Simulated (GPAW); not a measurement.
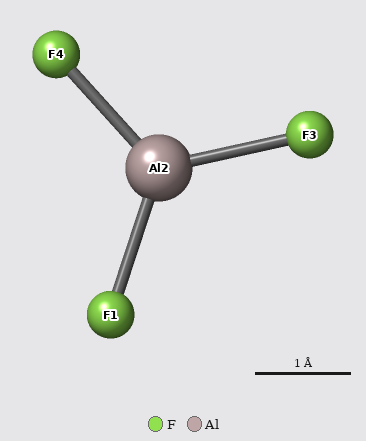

The input geometry (ball-and-stick view, seen on its broad side; atoms are numbered from 1 in the order of the input). Sticks mark near contacts. Bond lengths as drawn: Al–F 1.63 Å.

## Calculation of the molecule and its ions, with input and output: AlF3

AlF3, SMILES [F][Al]([F])[F], computed with PBE/real-space grid, scalar-relativistic datasets (GPAW 26.7.0).

The geometry comes from this level: GFN2-xTB.

## Input (mol.py)
```python
from ase import Atoms
from gpaw import GPAW

# Atomic positions
atoms = Atoms("FAlFF",
    positions=[[  0.853170,  -0.739720,   1.177410],
               [ -0.000070,   0.000080,   0.000090],
               [ -1.455060,  -0.588140,  -0.445350],
               [  0.601960,   1.327780,  -0.732160]])
atoms.center(vacuum=4.5)

energies = {}
for name, charge, unpaired in [("neutral", 0, 0), ("oxidised", 1, 1)]:
    atoms.set_initial_magnetic_moments([unpaired / len(atoms)] * len(atoms))
    gpaw_calc = GPAW(mode="fd",
                     h=0.18,
                     xc="PBE",
                     charge=charge,
                     occupations={"name": "fermi-dirac", "width": 0.0, "fixmagmom": unpaired > 0},
                     maxiter=100,
                     symmetry="off",
                     txt="-")
    atoms.calc = gpaw_calc
    energies[name] = atoms.get_potential_energy()
    print(f'{name:10} {energies[name]:12.5f} eV')

ip = energies["oxidised"] - energies["neutral"]
print(f"Vertical IP = {ip:.3f} eV")
```

Launched with:
```bash
OMP_NUM_THREADS=1 python mol.py
```

## What the program printed
```
__  _  _
 | _ |_)|_||  |
 |__||  | ||/\| - 26.7.0

units:  Angstrom and eV
cores:  1
OpenMP: False

Versions:
  Python: 3.12.14
  ASE:    3.29.0
  Numpy:  2.5.5
  Scipy:  1.18.1
  Libxc:  7.0.0

        _gpaw.cpython-312-aarch64-linux-gnu.so

Input parameters:
  mode=FD(),
  charge=0.0,
  h=0.18,
  maxiter=100,
  occupations=Occupations(name='fermi-dirac', width=0.0, fixmagmom=False),
  symmetry=Symmetry(point_group=False, time_reversal=False),
  xc=XC(name='PBE')

Diagonalizing LCAO Hamiltonian
Converting LCAO to fd mode
        .---------------------------.
       /|                           |
      / |                           |
     /  |                           |
    /   |                           |
   /    |                           |
  /     |                           |
 *      |                           |
 |      |                           |
 |      |                           |
 |      |          AlF              |
 |      |      F                    |
 |      |                           |
 |      .---------------------------.
 |     /                           /
 |    /                           /
 |   /                           /
 |  /                           /
 | /                           /
 |/                           /
 *---------------------------*

Atoms  # Å, Bohr magnetons
|   | symbol |        x |        y |        z |    initial magnetic moments |
|---|--------|----------|----------|----------|-----------------------------|
| 0 |      F | 6.808230 | 4.500000 | 6.409570 | ( 0.0000,  0.0000,  0.0000) |
| 1 |     Al | 5.954990 | 5.239800 | 5.232250 | ( 0.0000,  0.0000,  0.0000) |
| 2 |      F | 4.500000 | 4.651580 | 4.786810 | ( 0.0000,  0.0000,  0.0000) |
| 3 |      F | 6.557020 | 6.567500 | 4.500000 | ( 0.0000,  0.0000,  0.0000) |

Unit cell  # Å
| periodic |         x |         y |         z |   lengths |    angles |
|----------|-----------|-----------|-----------|-----------|-----------|
|       no | 11.308230 |  0.000000 |  0.000000 | 11.308230 | 90.000000 |
|       no |  0.000000 | 11.067500 |  0.000000 | 11.067500 | 90.000000 |
|       no |  0.000000 |  0.000000 | 10.909570 | 10.909570 | 90.000000 |

Number of symmetries: 1
Symmetry operations  # r_c * U_cc + t_c -> r_c
|   | kind |            matrix            |
|---|------|------------------------------|
| 0 |  E   |  1, 0, 0,  0, 1, 0,  0, 0, 1 |

BZ-sampling:
  Number of BZ points: 1
  Number of IBZ points: 1

  Monkhorst-Pack size: [1, 1, 1]
  Monkhorst-Pack shift: [0, 0, 0]

K-points  # in reciprocal-cell coordinates
|   |                                coordinates |     weight |
|---|--------------------------------------------|------------|
| 0 | (  0.00000000,   0.00000000,   0.00000000) | 1.00000000 |

Uniform wave function grid shape: (np.int64(63), np.int64(59), np.int64(59))
Spin-components: 1 (collinear spins)
Bands:           16
Projectors:      20
Spin-degeneracy: 2
Datatype:        float64

  Storage: CPU
  Wave functions: 28_070_784 bytes (28_070_784 per core)

Parallelization:
  kpt:    1
  domain: 1
  band:   1

Density:
  Valence electrons: 24.0
  Components: 1
  Grid points: [64 60 60]
  Charge: 0.0  # |e|

Potential:
  Grid points: [64 60 60]

species:
  F:
    name:    Fluorine
    Z:       9.0
    valence: 7
    core:    2
    charge:  0.0  # [|e|]
    file:    F.PBE.gz
    compensation charges:
      type: gauss
      rc: 0.20  # [Å]
      lmax: 2
    cutoffs:
      filter: 1.14  # [Å]
      core: 0.74  # [Å]
    projectors
    | kind |    occ | energy [eV] | rcut [Å] |
    |------|--------|-------------|----------|
    |   2s |  2.000 |     -29.898 |    0.635 |
    |   2p |  5.000 |     -11.110 |    0.635 |
    |    s |        |      -2.687 |    0.635 |
    |    p |        |      16.102 |    0.635 |
    |    d |        |       0.000 |    0.635 |

    Using partial waves for F as LCAO basis

  Al:
    name:    Aluminium
    Z:       13.0
    valence: 3
    core:    10
    charge:  0.0  # [|e|]
    file:    Al.PBE.gz
    compensation charges:
      type: gauss
      rc: 0.34  # [Å]
      lmax: 2
    cutoffs:
      filter: 1.91  # [Å]
      core: 2.36  # [Å]
    projectors
    | kind |    occ | energy [eV] | rcut [Å] |
    |------|--------|-------------|----------|
    |   3s |  2.000 |      -7.753 |    1.085 |
    |   3p |  1.000 |      -2.712 |    1.085 |
    |    s |        |      19.459 |    1.085 |
    |    p |        |      24.499 |    1.085 |
    |    d |        |       0.000 |    1.085 |

    Using partial waves for Al as LCAO basis

Reference energy: -14745.665621  # eV

eigensolver:
  PPCG
  Converge bands: occupied
  niter=2

density mixing:
  MSR1-Mixer
  Pratt-step length: 0.05
  Maximum mixing coefficient: 0.75
  Old densities: 10
  SVD Regularization: 0.005
  Good broyden scale: 1.0
  Trust region scale: 1.0
  Backstep threshold: 4.0
  History deletion threshold: 6.0
  Fourier metric: weight=20.0, sigma=0.015

occupation numbers:
  # Zero width

FastPoissonSolver using
    Stencil: 6*3+1=19 point O(h^6) finite-difference Laplacian
    FFT axes: []
    FST axes: [np.int64(1), np.int64(2), np.int64(0)]

xc functional:
  name: PBE with 2 nearest neighbor stencil
interpolation: tri-quintic # 5. degree polynomial

Initialization done in: 1.528 s

convergence criteria:
- Maximum [total energy] change in last 3 cyles: 0.0005 eV / valence electron
- Maximum integral of absolute [dens]ity change: 0.0001 electrons / valence electron
- Maximum integral of absolute [eigenst]ate change: 4e-08 eV^2 / valence electron
maximum number of iterations: 100

SCF iterations
|iter     |     time |      energy | eigst |  dens |
|---------|----------|-------------|-------|-------|
|iter:   1| 00:00:02 |  -23.796672 | +0.82 |       |
|iter:   2| 00:00:04 |  -23.153632 | -0.31 | -0.85 |
|iter:   3| 00:00:05 |  -21.182362 | +0.41 | -0.91 |
|iter:   4| 00:00:06 |  -21.189778 | -0.92 | -1.38 |
|iter:   5| 00:00:07 |  -21.198974 | -1.56 | -1.68 |
|iter:   6| 00:00:08 |  -21.199400c| -2.58 | -2.59 |
|iter:   7| 00:00:09 |  -21.199512c| -3.51 | -3.04 |
|iter:   8| 00:00:11 |  -21.199519c| -4.35 | -3.70 |
|iter:   9| 00:00:12 |  -21.199519c| -5.21 | -4.21c|
|iter:  10| 00:00:13 |  -21.199519c| -5.96 | -4.66c|
|iter:  11| 00:00:14 |  -21.199519c| -6.90 | -5.08c|
|iter:  12| 00:00:15 |  -21.199519c| -7.60c| -5.60c|

Converged in 12 steps
SCF loop duration: 13.545 s (1.129 s/step)
Energy contributions relative to reference atoms: (reference = -14745.665621)

Energy contributions:
  Kinetic:          29.985956
  Coulomb:         -29.577674
  Zero:              0.664222
  External:          0.000000
  Xc:              -22.272022
  Entropy:           0.000000
  Spinorbit:         0.000000
  ----------------------------
  Free energy:     -21.199519
  Extrapolated:    -21.199519

dipole moment: (0.000047, -0.000122, -0.000175)  # |e|*Ang

Fermi level: -6.102
Eigenvalues  # (at kpt = [0.000, 0.000, 0.000])
| band index |      eig [eV] | occ [0-2] |
|------------|---------------|-----------|
|          0 |       -29.515 |     2.000 |
|        ... |               |           |
|          4 |       -11.237 |     2.000 |
|          5 |       -11.236 |     2.000 |
|          6 |       -10.706 |     2.000 |
|          7 |       -10.363 |     2.000 |
|          8 |       -10.359 |     2.000 |
|          9 |       -10.199 |     2.000 |
|         10 |       -10.199 |     2.000 |
|         11 |        -9.692 |     2.000 |
|         12 |        -2.512 |     0.000 |
|         13 |        -0.947 |     0.000 |
|         14 |         0.612 |     0.000 |
|         15 |         0.637 |     0.000 |

Gap: 7.180 eV
Transition (v -> c):
  (s=0, k=0, n=11, [0.00, 0.00, 0.00]) -> (s=0, k=0, n=12, [0.00, 0.00, 0.00])
No difference between direct/indirect transitions
vacuum-level: 0.000  # V
neutral       -21.19952 eV
  __  _  _
 | _ |_)|_||  |
 |__||  | ||/\| - 26.7.0

units:  Angstrom and eV
cores:  1
OpenMP: False

Versions:
  Python: 3.12.14
  ASE:    3.29.0
  Numpy:  2.5.5
  Scipy:  1.18.1
  Libxc:  7.0.0

        _gpaw.cpython-312-aarch64-linux-gnu.so

Input parameters:
  mode=FD(),
  charge=1,
  h=0.18,
  maxiter=100,
  occupations=Occupations(name='fermi-dirac', width=0.0, fixmagmom=True),
  symmetry=Symmetry(point_group=False, time_reversal=False),
  xc=XC(name='PBE')

timing:  # [seconds]
  Total: 15.091  # ━━━━━━━━━━━━━━━━━━━━━━━━━━━━━━━━━━━━━━━━━━━━━━━━━━━━━━━━━━
  Init:   1.527  # ━━━━━━
  SCF:   13.545  # ━━━━━━━━━━━━━━━━━━━━━━━━━━━━━━━━━━━━━━━━━━━━━━━━━━━━

Max RSS: 619.293  # MiB

Diagonalizing LCAO Hamiltonian
Converting LCAO to fd mode
        .---------------------------.
       /|                           |
      / |                           |
     /  |                           |
    /   |                           |
   /    |                           |
  /     |                           |
 *      |                           |
 |      |                           |
 |      |                           |
 |      |          AlF              |
 |      |      F                    |
 |      |                           |
 |      .---------------------------.
 |     /                           /
 |    /                           /
 |   /                           /
 |  /                           /
 | /                           /
 |/                           /
 *---------------------------*

Atoms  # Å, Bohr magnetons
|   | symbol |        x |        y |        z |    initial magnetic moments |
|---|--------|----------|----------|----------|-----------------------------|
| 0 |      F | 6.808230 | 4.500000 | 6.409570 | ( 0.0000,  0.0000,  0.2500) |
| 1 |     Al | 5.954990 | 5.239800 | 5.232250 | ( 0.0000,  0.0000,  0.2500) |
| 2 |      F | 4.500000 | 4.651580 | 4.786810 | ( 0.0000,  0.0000,  0.2500) |
| 3 |      F | 6.557020 | 6.567500 | 4.500000 | ( 0.0000,  0.0000,  0.2500) |

Unit cell  # Å
| periodic |         x |         y |         z |   lengths |    angles |
|----------|-----------|-----------|-----------|-----------|-----------|
|       no | 11.308230 |  0.000000 |  0.000000 | 11.308230 | 90.000000 |
|       no |  0.000000 | 11.067500 |  0.000000 | 11.067500 | 90.000000 |
|       no |  0.000000 |  0.000000 | 10.909570 | 10.909570 | 90.000000 |

Number of symmetries: 1
Symmetry operations  # r_c * U_cc + t_c -> r_c
|   | kind |            matrix            |
|---|------|------------------------------|
| 0 |  E   |  1, 0, 0,  0, 1, 0,  0, 0, 1 |

BZ-sampling:
  Number of BZ points: 1
  Number of IBZ points: 1

  Monkhorst-Pack size: [1, 1, 1]
  Monkhorst-Pack shift: [0, 0, 0]

K-points  # in reciprocal-cell coordinates
|   |                                coordinates |     weight |
|---|--------------------------------------------|------------|
| 0 | (  0.00000000,   0.00000000,   0.00000000) | 1.00000000 |

Uniform wave function grid shape: (np.int64(63), np.int64(59), np.int64(59))
Spin-components: 2 (collinear spins)
Bands:           16
Projectors:      20
Spin-degeneracy: 1
Datatype:        float64

  Storage: CPU
  Wave functions: 56_141_568 bytes (56_141_568 per core)

Parallelization:
  kpt:    1
  domain: 1
  band:   1

Density:
  Valence electrons: 24.0
  Components: 2
  Grid points: [64 60 60]
  Charge: 1.0  # |e|

Potential:
  Grid points: [64 60 60]

species:
  F:
    name:    Fluorine
    Z:       9.0
    valence: 7
    core:    2
    charge:  0.0  # [|e|]
    file:    F.PBE.gz
    compensation charges:
      type: gauss
      rc: 0.20  # [Å]
      lmax: 2
    cutoffs:
      filter: 1.14  # [Å]
      core: 0.74  # [Å]
    projectors
    | kind |    occ | energy [eV] | rcut [Å] |
    |------|--------|-------------|----------|
    |   2s |  2.000 |     -29.898 |    0.635 |
    |   2p |  5.000 |     -11.110 |    0.635 |
    |    s |        |      -2.687 |    0.635 |
    |    p |        |      16.102 |    0.635 |
    |    d |        |       0.000 |    0.635 |

    Using partial waves for F as LCAO basis

  Al:
    name:    Aluminium
    Z:       13.0
    valence: 3
    core:    10
    charge:  0.0  # [|e|]
    file:    Al.PBE.gz
    compensation charges:
      type: gauss
      rc: 0.34  # [Å]
      lmax: 2
    cutoffs:
      filter: 1.91  # [Å]
      core: 2.36  # [Å]
    projectors
    | kind |    occ | energy [eV] | rcut [Å] |
    |------|--------|-------------|----------|
    |   3s |  2.000 |      -7.753 |    1.085 |
    |   3p |  1.000 |      -2.712 |    1.085 |
    |    s |        |      19.459 |    1.085 |
    |    p |        |      24.499 |    1.085 |
    |    d |        |       0.000 |    1.085 |

    Using partial waves for Al as LCAO basis

Reference energy: -14745.665621  # eV

eigensolver:
  PPCG
  Converge bands: occupied
  niter=2

density mixing:
  MSR1-Mixer
  Pratt-step length: 0.05
  Maximum mixing coefficient: 0.75
  Old densities: 10
  SVD Regularization: 0.005
  Good broyden scale: 1.0
  Trust region scale: 1.0
  Backstep threshold: 4.0
  History deletion threshold: 6.0
  Fourier metric: weight=20.0, sigma=0.015

occupation numbers:
  Fixed magnetic moment: 1.000
  # Zero width

FastPoissonSolver using
    Stencil: 6*3+1=19 point O(h^6) finite-difference Laplacian
    FFT axes: []
    FST axes: [np.int64(1), np.int64(2), np.int64(0)]

xc functional:
  name: PBE with 2 nearest neighbor stencil
interpolation: tri-quintic # 5. degree polynomial

Initialization done in: 2.260 s

convergence criteria:
- Maximum [total energy] change in last 3 cyles: 0.0005 eV / valence electron
- Maximum integral of absolute [dens]ity change: 0.0001 electrons / valence electron
- Maximum integral of absolute [eigenst]ate change: 4e-08 eV^2 / valence electron
maximum number of iterations: 100

SCF iterations
|iter     |     time |      energy | eigst |  dens |  magmom |
|---------|----------|-------------|-------|-------|---------|
|iter:   1| 00:00:19 |  -13.342072 | +0.88 |       |  +0.9881|
|iter:   2| 00:00:21 |  -12.046591 | -0.25 | -0.65 |  +0.9887|
|iter:   3| 00:00:23 |   -8.065247 | +0.65 | -0.70 |  +0.9950|
|iter:   4| 00:00:26 |   -9.897763 | +0.31 | -0.91 |  +0.9967|
|iter:   5| 00:00:28 |   -8.197218 | -0.10 | -0.90 |  +0.9970|
|iter:   6| 00:00:30 |   -7.890096 | -0.94 | -0.92 |  +0.9967|
|iter:   7| 00:00:32 |   -7.837211 | -0.85 | -1.09 |  +0.9973|
|iter:   8| 00:00:34 |   -7.750320 | -1.13 | -1.03 |  +0.9993|
|iter:   9| 00:00:37 |   -7.670173 | -1.51 | -1.19 |  +0.9996|
|iter:  10| 00:00:39 |   -7.671215 | -2.00 | -1.62 |  +0.9999|
|iter:  11| 00:00:41 |   -7.662879c| -3.04 | -1.65 |  +1.0000|
|iter:  12| 00:00:43 |   -7.658570 | -3.21 | -1.85 |  +1.0000|
|iter:  13| 00:00:45 |   -7.658616c| -3.78 | -2.74 |  +1.0000|
|iter:  14| 00:00:48 |   -7.658649c| -4.61 | -2.95 |  +1.0000|
|iter:  15| 00:00:50 |   -7.658617c| -5.00 | -2.92 |  +1.0000|
|iter:  16| 00:00:52 |   -7.658616c| -5.98 | -3.76 |  +1.0000|
|iter:  17| 00:00:54 |   -7.658616c| -6.68 | -3.93 |  +1.0000|
|iter:  18| 00:00:57 |   -7.658616c| -7.35 | -4.76c|  +1.0000|
|iter:  19| 00:00:58 |   -7.658616c| -7.85c| -5.22c|  +1.0000|

Converged in 19 steps
SCF loop duration: 40.634 s (2.139 s/step)
Energy contributions relative to reference atoms: (reference = -14745.665621)

Energy contributions:
  Kinetic:          19.797266
  Coulomb:         -16.892800
  Zero:              0.645448
  External:          0.000000
  Xc:              -11.208530
  Entropy:           0.000000
  Spinorbit:         0.000000
  ----------------------------
  Free energy:      -7.658616
  Extrapolated:     -7.658616

dipole moment: (5.959561, 5.236995, 5.231475)  # |e|*Ang

Total magnetic moment: (0.000000, 0.000000, 1.000000)

Local magnetic moments
|        x |        y |         z |
|----------|----------|-----------|
| 0.000000 | 0.000000 |  0.247997 |  # F    0
| 0.000000 | 0.000000 | -0.022263 |  # Al   1
| 0.000000 | 0.000000 |  0.246462 |  # F    2
| 0.000000 | 0.000000 |  0.247132 |  # F    3

Fermi levels: -13.277, -17.727
Eigenvalues  # (at kpt = [0.000, 0.000, 0.000])
| band index |      eig [eV] | occ [0-1] |      eig [eV] | occ [0-1] |
|------------|---------------|-----------|---------------|-----------|
|          0 |       -38.077 |     1.000 |       -37.510 |     1.000 |
|        ... |               |           |               |           |
|          4 |       -19.537 |     1.000 |       -19.091 |     1.000 |
|          5 |       -19.534 |     1.000 |       -19.088 |     1.000 |
|          6 |       -19.014 |     1.000 |       -18.444 |     1.000 |
|          7 |       -19.010 |     1.000 |       -18.094 |     1.000 |
|          8 |       -18.671 |     1.000 |       -18.091 |     1.000 |
|          9 |       -18.657 |     1.000 |       -18.018 |     1.000 |
|         10 |       -18.267 |     1.000 |       -18.016 |     1.000 |
|         11 |       -18.264 |     1.000 |       -17.439 |     0.000 |
|         12 |        -9.114 |     0.000 |        -9.066 |     0.000 |
|         13 |        -7.318 |     0.000 |        -7.309 |     0.000 |
|         14 |        -4.728 |     0.000 |        -4.594 |     0.000 |
|         15 |        -4.726 |     0.000 |        -4.591 |     0.000 |

Gap: 8.325 eV
Transition (v -> c):
  (s=1, k=0, n=11, [0.00, 0.00, 0.00]) -> (s=0, k=0, n=12, [0.00, 0.00, 0.00])
No difference between direct/indirect transitions
vacuum-level: 0.000  # V
oxidised       -7.65862 eV
Vertical IP = 13.541 eV
```

## Results in brief

```csv
quantity,value
outcome,converged
ionisation energy,13.54 eV
hardware,"1 thread of Arm Neoverse V1, 24 GiB of memory available, shared host"
wall time,59 s
peak memory,0.84 GiB
```
